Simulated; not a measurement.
**H started in the widest void in perovskite CaTiO3, 41 atoms, charge +1**

Aim: let the atoms about the defect relax, then read the frontier levels by PBEsol, HSE06 and r²SCAN.

All numbers are computed with an electronic-structure code (PAW, plane waves).

### 1 The system as built

41 atoms (8 Ca, 8 Ti, 24 O, 1 H); a = 7.683 Å, b = 7.683 Å, c = 7.683 Å, α = 90.00°, β = 90.00°, γ = 90.00°. All atoms were shaken off their sites by about 0.02 Å along each axis. Defect site 1: (0.250, 0.500, 0.500).

Plan of the steps: (2) PBEsol relaxation at the single k point (¼, ¼, ¼), on 1 × NVIDIA H100 80GB HBM3 with 2 threads of AMD EPYC 7R13; (3) HSE06 single point at the single k point (¼, ¼, ¼), on 1 × NVIDIA H100 80GB HBM3 with 2 threads of AMD EPYC 7R13; (4) r²SCAN single point at the single k point (¼, ¼, ¼), on 1 × NVIDIA H100 80GB HBM3 with 2 threads of AMD EPYC 7R13.

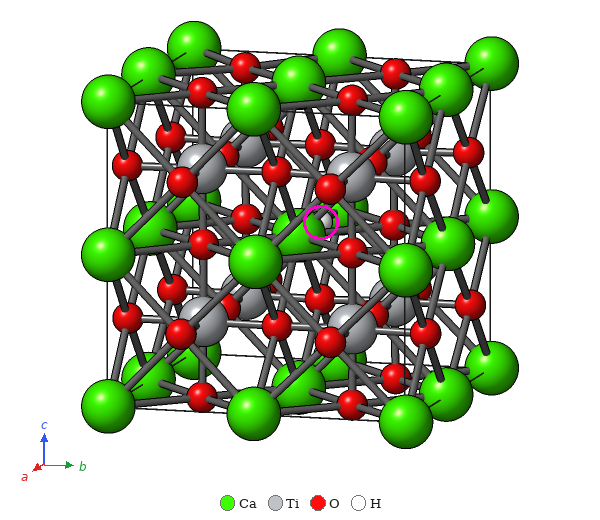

Start, viewed slightly off an axis; calcium green, titanium light grey, oxygen red, hydrogen white. Rings mark the defect. Atoms on faces are repeated.

### 2 PBEsol relaxation in the fixed cell

File in.yaml:

```yaml
crystal:
  lattice:
    - [7.682614, 0.000000, 0.000000]
    - [0.000000, 7.682614, 0.000000]
    - [0.000000, 0.000000, 7.682614]
  atoms:
    - { symbol: Ca, position: [0.995451, 0.003206, 0.001066] }
    - { symbol: Ca, position: [0.000143, 0.004071, 0.499689] }
    - { symbol: Ca, position: [0.998691, 0.492839, 0.001842] }
    - { symbol: Ca, position: [0.002027, 0.499803, 0.501966] }
    - { symbol: Ca, position: [0.499456, 0.995108, 0.003033] }
    - { symbol: Ca, position: [0.502342, 0.002123, 0.498297] }
    - { symbol: Ca, position: [0.502320, 0.500868, 0.001591] }
    - { symbol: Ca, position: [0.499247, 0.499255, 0.500627] }
    - { symbol: Ti, position: [0.254462, 0.252143, 0.250986] }
    - { symbol: Ti, position: [0.251239, 0.247888, 0.748687] }
    - { symbol: Ti, position: [0.250052, 0.749469, 0.252639] }
    - { symbol: Ti, position: [0.248494, 0.746942, 0.744364] }
    - { symbol: Ti, position: [0.753177, 0.252918, 0.249619] }
    - { symbol: Ti, position: [0.748015, 0.246685, 0.750495] }
    - { symbol: Ti, position: [0.745631, 0.751056, 0.249437] }
    - { symbol: Ti, position: [0.754786, 0.749554, 0.749206] }
    - { symbol: O, position: [0.247968, 0.247104, 0.992811] }
    - { symbol: O, position: [0.254692, 0.252431, 0.498452] }
    - { symbol: O, position: [0.248338, 0.753073, 0.998980] }
    - { symbol: O, position: [0.247888, 0.747605, 0.502707] }
    - { symbol: O, position: [0.751559, 0.247264, 0.000177] }
    - { symbol: O, position: [0.748778, 0.250662, 0.501824] }
    - { symbol: O, position: [0.749774, 0.751596, 0.000394] }
    - { symbol: O, position: [0.749174, 0.750919, 0.500580] }
    - { symbol: O, position: [0.998634, 0.248004, 0.251200] }
    - { symbol: O, position: [0.998831, 0.252921, 0.750268] }
    - { symbol: O, position: [0.003836, 0.751816, 0.251140] }
    - { symbol: O, position: [0.997524, 0.749515, 0.752565] }
    - { symbol: O, position: [0.501826, 0.253411, 0.248972] }
    - { symbol: O, position: [0.500181, 0.247678, 0.748536] }
    - { symbol: O, position: [0.500445, 0.750280, 0.252123] }
    - { symbol: O, position: [0.505038, 0.747365, 0.753730] }
    - { symbol: O, position: [0.248102, 0.004360, 0.252564] }
    - { symbol: O, position: [0.248570, 0.998562, 0.752993] }
    - { symbol: O, position: [0.251436, 0.501443, 0.246592] }
    - { symbol: O, position: [0.245476, 0.500220, 0.752606] }
    - { symbol: O, position: [0.752063, 0.999063, 0.247659] }
    - { symbol: O, position: [0.751974, 0.997400, 0.748126] }
    - { symbol: O, position: [0.752837, 0.501165, 0.247938] }
    - { symbol: O, position: [0.750740, 0.499598, 0.752940] }
    - { symbol: H, position: [0.253025, 0.503697, 0.500358] }
  symmetry: { detect: false }
kpoints:
  mp_grid: { grid: [1, 1, 1], shift: [0.25, 0.25, 0.25] }
hamiltonian:
  xc: pbesol
total_charge: 1
scf:
  occupations: { method: fermi_dirac, width: 0.01 }
relax:
  f_tol: 0.03
  max_steps: 80
  escape_saddle: false
  adjacent_minimum: "off"
output:
  forces: true
  eigenvalues: true
  populations: true
  charged_corrections: { epsilon: 150 }
```

Run with:

```sh
$ dft run in.yaml --threads 2 --pin off --max-ram 20900MiB --runs-dir r --events-out ev --progress --plain --backend cuda --devices 0, --max-vram 18GiB
```

Log:

```text
Pseudopotentials: kind: paw
Functional definition: PBEsol
  exchange = pbesol_x
  correlation = pbesol_c
Crystal: 41 atoms, lattice volume = 453.448 Å³
Basis set: ecut = 420 eV, 8829 PW (Γ), exchange–correlation on 108×108×108 points (8 copies of the dense FFT grid, shifted against one another)
Bands: 201, of which v1, the nominal top of the filled ones, is band 160 counted from 1 (159 counted from 0)
Symmetry: 1 space group operations
k-points: 1
Non-local potential: Ca, projectors of the file, l = 0: 3, l = 1: 2, l = 2: 2
Non-local potential: Ti, projectors of the file, l = 0: 3, l = 1: 2, l = 2: 3, l = 3: 1
Non-local potential: O, projectors of the file, l = 0: 2, l = 1: 2, l = 2: 1
Non-local potential: H, projectors of the file, l = 0: 2, l = 1: 1
PAW form: soft (Blöchl's): semilocal exchange-correlation on the pseudo side does not see the compensation charge
PAW frozen core: Ca, regenerated for the run's functional, and the local potential with it (the file was generated under x = pbe(κ = 0.804, μ = 0.2195149727645171), c = pbe(β = 0.06672455060314922))
PAW frozen core: Ti, regenerated for the run's functional, and the local potential with it (the file was generated under x = pbe(κ = 0.804, μ = 0.2195149727645171), c = pbe(β = 0.06672455060314922))
PAW frozen core: O, regenerated for the run's functional, and the local potential with it (the file was generated under x = pbe(κ = 0.804, μ = 0.2195149727645171), c = pbe(β = 0.06672455060314922))
PAW one-centre angular grid: Ca, 110 points (default); XC on 64 Gauss nodes
PAW one-centre angular grid: Ti, 590 points (default); XC on 64 Gauss nodes
PAW one-centre angular grid: O, 110 points (default); XC on 64 Gauss nodes
PAW one-centre angular grid: H, 110 points (default); XC on 64 Gauss nodes
Initial density: superposition of atomic densities (neutral atoms scaled as one to the charged cell's electrons: chi_scale 0, normalization atom), corrected by the library's trained network
Initial wavefunctions: pseudopotential atomic-orbital guess
Functional: x = pbesol(κ = 0.804, μ = 0.12345679012345678), c = pbesol(β = 0.046)
SCF iter   1: F=—  HF=-47690.391457 eV  |F-HF|=—  |Δ(HF+E_count)|=         —  Δρ=2.15e-2  dr2=2.85e0  ethr=1.77e-3  ⟨swp⟩=5.0  Hψ=795  notcnv=0  defer=16
preconditioner: auto → Resta (q_TF=auto, 2.574 Å⁻¹)  ε∞=5.2  [insulator: Δε(μ)=1.606 eV  Ē_g=13.160 eV  σ=0.010 eV  W_gap=1.00  n_scr=122 (ndim 8)  ℏωp=27.0 eV  f_vac=0.001  D(μ)=0.00/eV (n_scr^D=0)  ε∞_Penn≈5.2]
SCF iter   2: F=—  HF=-47689.881827 eV  |F-HF|=—  |Δ(HF+E_count)|=   5.10e-1  Δρ=9.47e-3  dr2=6.94e-1  ethr=8.92e-4  ⟨swp⟩=2.0  Hψ=311  notcnv=0  defer=34
SCF iter   3: F=—  HF=-47689.710709 eV  |F-HF|=—  |Δ(HF+E_count)|=   1.71e-1  Δρ=2.11e-3  dr2=3.64e-2  ethr=2.17e-4  ⟨swp⟩=3.0  Hψ=247  notcnv=0  defer=34
SCF iter   4: F=—  HF=-47689.699624 eV  |F-HF|=—  |Δ(HF+E_count)|=   1.11e-2  Δρ=5.45e-4  dr2=3.46e-3  ethr=1.14e-5  ⟨swp⟩=3.0  Hψ=359  notcnv=0  defer=34
SCF iter   5: F=—  HF=-47689.699415 eV  |F-HF|=—  |Δ(HF+E_count)|=   2.09e-4  Δρ=2.11e-4  dr2=2.19e-4  ethr=1.08e-6  ⟨swp⟩=2.0  Hψ=284  notcnv=0  defer=34
SCF iter   6: F=-47689.699361 eV  HF=-47689.699368 eV  |F-HF|=7.10e-6  |Δ(HF+E_count)|=   4.68e-5  Δρ=5.80e-5  dr2=1.72e-5  ethr=7.03e-9  ⟨swp⟩=19.0  Hψ=1371  notcnv=0
SCF 1 converged in 6 iterations: F = -47689.699361 eV  dr2 = 1.72e-5
relax step   1: F+E_penalty+E_count = -47689.69936097 eV  Δ(F+E_penalty+E_count) = +0.000e0 eV  max|allowed force component| = 2.893e0 eV/Å  Δτ_max = 0.0000 Å  (6 SCF iters, dr2 threshold 2.25e-5 eV, accepted)
[... from here on, the SCF cycles and remarks between the steps are left out, and one step in 2 is shown ...]
relax step   2: F+E_penalty+E_count = -47690.92693365 eV  Δ(F+E_penalty+E_count) = -1.228e0 eV  max|allowed force component| = 9.596e-1 eV/Å  Δτ_max = 0.1961 Å  (6 SCF iters, dr2 threshold 1.00e-4 eV, accepted)
relax step   4: F+E_penalty+E_count = -47691.78123367 eV  Δ(F+E_penalty+E_count) = -5.421e-1 eV  max|allowed force component| = 2.178e0 eV/Å  Δτ_max = 0.1943 Å  (6 SCF iters, dr2 threshold 6.65e-5 eV, accepted)
relax step   6: F+E_penalty+E_count = -47693.53763398 eV  Δ(F+E_penalty+E_count) = -9.608e-1 eV  max|allowed force component| = 1.280e0 eV/Å  Δτ_max = 0.1985 Å  (6 SCF iters, dr2 threshold 1.00e-4 eV, accepted)
relax step   8: F+E_penalty+E_count = -47694.52106708 eV  Δ(F+E_penalty+E_count) = -5.647e-1 eV  max|allowed force component| = 1.336e0 eV/Å  Δτ_max = 0.1819 Å  (6 SCF iters, dr2 threshold 1.00e-4 eV, accepted)
relax step  10: F+E_penalty+E_count = -47694.97659166 eV  Δ(F+E_penalty+E_count) = -1.812e-1 eV  max|allowed force component| = 2.851e-1 eV/Å  Δτ_max = 0.1943 Å  (6 SCF iters, dr2 threshold 2.29e-5 eV, accepted)
relax step  12: F+E_penalty+E_count = -47695.09726848 eV  Δ(F+E_penalty+E_count) = +1.581e-1 eV  max|allowed force component| = 6.732e-1 eV/Å  Δτ_max = 0.1948 Å  (6 SCF iters, dr2 threshold 3.65e-5 eV, rejected (line search))
relax step  14: F+E_penalty+E_count = -47695.48662979 eV  Δ(F+E_penalty+E_count) = -1.116e-1 eV  max|allowed force component| = 5.004e-1 eV/Å  Δτ_max = 0.0976 Å  (6 SCF iters, dr2 threshold 1.00e-4 eV, accepted)
relax step  16: F+E_penalty+E_count = -47695.90104440 eV  Δ(F+E_penalty+E_count) = -2.214e-1 eV  max|allowed force component| = 2.083e-1 eV/Å  Δτ_max = 0.2000 Å  (6 SCF iters, dr2 threshold 1.00e-4 eV, accepted)
relax step  18: F+E_penalty+E_count = -47695.93120876 eV  Δ(F+E_penalty+E_count) = -3.016e-2 eV  max|allowed force component| = 1.851e-1 eV/Å  Δτ_max = 0.0577 Å  (8 SCF iters, accepted)
relax step  20: F+E_penalty+E_count = -47695.94097211 eV  Δ(F+E_penalty+E_count) = +1.540e-3 eV  max|allowed force component| = 1.249e-1 eV/Å  Δτ_max = 0.0427 Å  (6 SCF iters, dr2 threshold 1.71e-6 eV, rejected (line search))
relax step  22: F+E_penalty+E_count = -47695.94829489 eV  Δ(F+E_penalty+E_count) = -2.832e-4 eV  max|allowed force component| = 1.258e-2 eV/Å  Δτ_max = 0.0065 Å  (6 SCF iters, accepted)
SCF converged after 6 iterations
Free energy (F): -47695.948295 eV
Harris-Foulkes:  -47695.948295 eV  (|F-HF|=2.80e-9)
Internal energy: -47695.948295 eV  (E = F + TS)
E sigma→0 (E₀):  -47695.948295 eV
Fermi energy:    10.165407 eV
--- Per-component energies (eV) ---
  E_band       = -2214.622183
  E_kinetic    = 8612.762988
  E_local      = -19097.391704  (includes V_loc(G=0)·N_el)
  E_nonlocal   = 1700.377683
  E_hartree    = 6941.424733
  E_xc         = -3634.030745
  E_vxc        = -4612.467103  (∫ρ·V_xc dr)
  E_paw        = -18505.481602  (= ΣΔE_a)
  E_vpaw       = -2700.811110  (= ΣTr[D̂ρ^β])
  E_aug_tail   = 0.058031  (compensation charges beyond the density's cutoff)
  E_ewald      = -23716.580018
  E_core_change = 2.912339  (= ΣΔE_core)
  E_smearing   = -0.000000  (= −TS)
  E_closure    = -0.000000  (closes the sum)
  E_deformation_potential = 19.864695  (in the stress; not in F)
  Σ components = -47695.948295   (vs F -47695.948295, Δ=0.00e0)
--- Forces (eV/Å), atoms counted from 1 ---
  atom   1  Ca    -0.00049776     0.00034300    -0.00092000
  atom   2  Ca     0.00206861     0.00084087    -0.00178029
  atom   3  Ca     0.00009252     0.00063467     0.00087417
  atom   4  Ca     0.00541100    -0.00077363     0.00085804
  atom   5  Ca     0.00094336     0.00005387     0.00154956
  atom   6  Ca    -0.00253619     0.00036046    -0.00112720
  atom   7  Ca    -0.00009266    -0.00020174    -0.00109479
  atom   8  Ca    -0.00341715     0.00210885     0.00002791
  atom   9  Ti    -0.00358698    -0.00164972     0.00093193
  atom  10  Ti    -0.00018728     0.00252725    -0.00150444
  atom  11  Ti    -0.00145051    -0.00196692    -0.00290906
  atom  12  Ti    -0.00032269     0.00133342    -0.00391828
  atom  13  Ti    -0.00319500    -0.00595839    -0.00024574
  atom  14  Ti     0.00001510    -0.00070917    -0.00276532
  atom  15  Ti    -0.00592968    -0.00053285     0.00004004
  atom  16  Ti    -0.00053305    -0.00777432     0.00115069
  atom  17  O      0.00042956     0.00181630    -0.00225952
  atom  18  O     -0.00051898     0.00377876     0.00159499
  atom  19  O      0.00058632    -0.00270444     0.00022362
  atom  20  O     -0.00717845     0.01257855     0.00274281
  atom  21  O      0.00136368    -0.00069460    -0.00012723
  atom  22  O      0.00290765    -0.00053524     0.00247892
  atom  23  O      0.00137044     0.00536465    -0.00009697
  atom  24  O      0.00026956    -0.00064544    -0.00361378
  atom  25  O      0.00090462     0.00091345    -0.00250578
  atom  26  O     -0.00233951     0.00017460    -0.00043468
  atom  27  O     -0.00520819    -0.00051397     0.00707398
  atom  28  O      0.00040117    -0.00267085     0.00011113
  atom  29  O      0.00326432     0.00285696    -0.00040496
  atom  30  O     -0.00141601    -0.00130676     0.00008107
  atom  31  O      0.00482558     0.00030694     0.00251080
  atom  32  O      0.00107894     0.00063251    -0.00026566
  atom  33  O      0.00153960     0.00028469     0.00136142
  atom  34  O      0.00065125     0.00167241    -0.00225376
  atom  35  O      0.00290309    -0.00038598     0.00365848
  atom  36  O      0.00009373    -0.00335387     0.00176137
  atom  37  O      0.00274770     0.00003757    -0.00003825
  atom  38  O     -0.00278684     0.00009457     0.00096033
  atom  39  O     -0.00088289     0.00041046    -0.00212641
  atom  40  O      0.00069230     0.00385976     0.00052085
  atom  41  H      0.00752650    -0.01060487    -0.00010988
  max |Σ_I F_I| component: 1.01e-5 eV/Å
--- Charged-cell corrections in eV (Makov–Payne, q = +1.000 e, ε = 150.000) ---
  F (periodic)     = -47695.948295  (uncorrected; the corrections below are reported, never added to it)
  E_corr1          = +0.017727  (monopole, q²α_M/2εL)
  F Makov-Payne    = -47695.930568  (F + E_corr1; no measured alignment; for a localised charge, not one spread in a band: unchecked)
--- Band table (eV) ---
[... 1 line left out ...]
--- Relaxed structure (22 steps of the walk, 19 accepted, 0 SCFs on fresh bases) ---
  F+E_penalty+E_count = -47695.94829489 eV   max|allowed force component| = 1.258e-2 eV/Å
  atoms:
    - { symbol: Ca, position: [0.9789290294129526, 0.012038193163367916, 0.0008527794667168275] }
    - { symbol: Ca, position: [0.01683461775115822, -0.012707588423783719, 0.4992485615396841] }
[... 1 atom left out ...]
    - { symbol: Ca, position: [-0.01518296064291747, 0.4598936383733855, 0.5033405049592429] }
[... 3 atoms left out ...]
    - { symbol: Ca, position: [0.5426507887078228, 0.48166795360019554, 0.5015678811748351] }
[... 2 atoms left out ...]
    - { symbol: Ti, position: [0.24970693750505982, 0.7625598950366625, 0.23903763023061145] }
    - { symbol: Ti, position: [0.2513141237332909, 0.7615714472975149, 0.759992442409208] }
[... 5 atoms left out ...]
    - { symbol: O, position: [0.2741582160799657, 0.3259477091373488, 0.49673184440093493] }
[... 1 atom left out ...]
    - { symbol: O, position: [0.20788275948508175, 0.6847602302444981, 0.4986730076201305] }
[... 14 atoms left out ...]
    - { symbol: O, position: [0.21816533837846808, 0.49844983243854885, 0.19177166333573328] }
    - { symbol: O, position: [0.2160972999524319, 0.49785024432203645, 0.8017434272076621] }
[... 4 atoms left out ...]
    - { symbol: H, position: [0.25134144597513847, 0.5620124077361323, 0.49806866777954933] }
--- Löwdin populations: 41 sites ---
  site symbol       q [e]
     0     Ca      8.2939
     1     Ca      8.2950
     2     Ca      8.2943
     3     Ca      8.2837
     4     Ca      8.2916
     5     Ca      8.2947
     6     Ca      8.2924
     7     Ca      8.2927
     8     Ti     10.7603
     9     Ti     10.7622
    10     Ti     10.7647
    11     Ti     10.7621
    12     Ti     10.7851
    13     Ti     10.7839
    14     Ti     10.7725
    15     Ti     10.7716
    16      O      6.8490
    17      O      6.8538
    18      O      6.7687
    19      O      6.7769
    20      O      6.8329
    21      O      6.8700
    22      O      6.8318
    23      O      6.8525
    24      O      6.8514
    25      O      6.8562
    26      O      6.8367
    27      O      6.8393
    28      O      6.8423
    29      O      6.8426
    30      O      6.8359
    31      O      6.8421
    32      O      6.8306
    33      O      6.8343
    34      O      6.8147
    35      O      6.8122
    36      O      6.8323
    37      O      6.8262
    38      O      6.8710
    39      O      6.8733
    40      H      0.6896
  spilling = 0.008541 (of n_electrons = 320.000000)
```

Run time: 58 s. Hardware: 1 × NVIDIA H100 80GB HBM3 with 2 threads of AMD EPYC 7R13, shared host; peak host memory 1.3 GiB.

The walk:

```csv
accepted step,energy change (eV),largest force component (eV/Å),SCF cycles
1,0.000,2.893,6
2,-1.228,0.960,6
3,-1.540,0.778,6
4,-2.082,2.178,6
5,-2.877,2.899,6
6,-3.838,1.280,6
7,-4.257,4.765,6
8,-4.822,1.336,6
9,-5.096,0.539,6
10,-5.277,0.285,6
11,-5.556,0.362,6
12,-5.676,0.400,8
13,-5.787,0.500,6
14,-5.980,0.523,6
15,-6.202,0.208,6
16,-6.232,0.185,8
17,-6.243,0.087,6
18,-6.249,0.032,6
19,-6.249,0.013,6
```

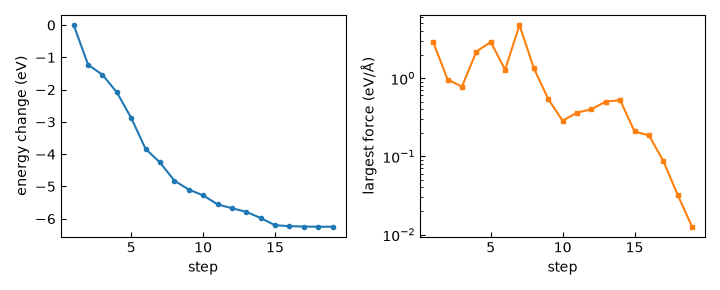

Energy and largest force component along the relaxation.

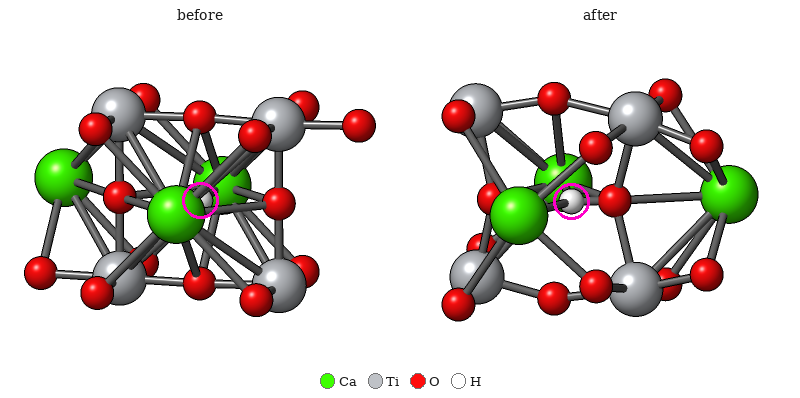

The atoms within about 4 Å of the defect, before and after. The placed atom is ringed.

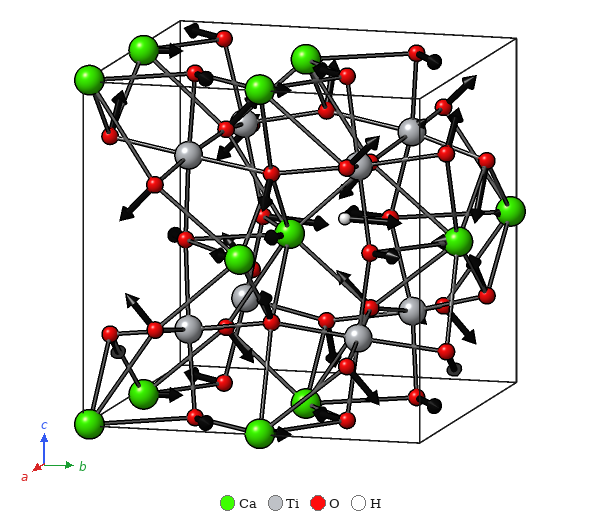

The relaxed cell; black arrows show the larger shifts of the atoms, drawn 3 times longer.

Distances from the placed atom H41:

```csv
atom,before (Å),after (Å),own shift (Å)
O20,1.874,1.000,0.573
O18,1.930,1.822,0.584
Ca4,1.929,2.193,0.334
Ca8,1.892,2.322,0.360
O36,1.939,2.400,0.440
O35,1.950,2.417,0.493
Ti11,2.681,2.517,0.145
Ti12,2.647,2.530,0.166
```

Top filled level 8.671 eV, lowest empty level 11.662 eV: 2.99 eV apart at the single k point (¼, ¼, ¼).

(Part 1 of 3 ends here.)
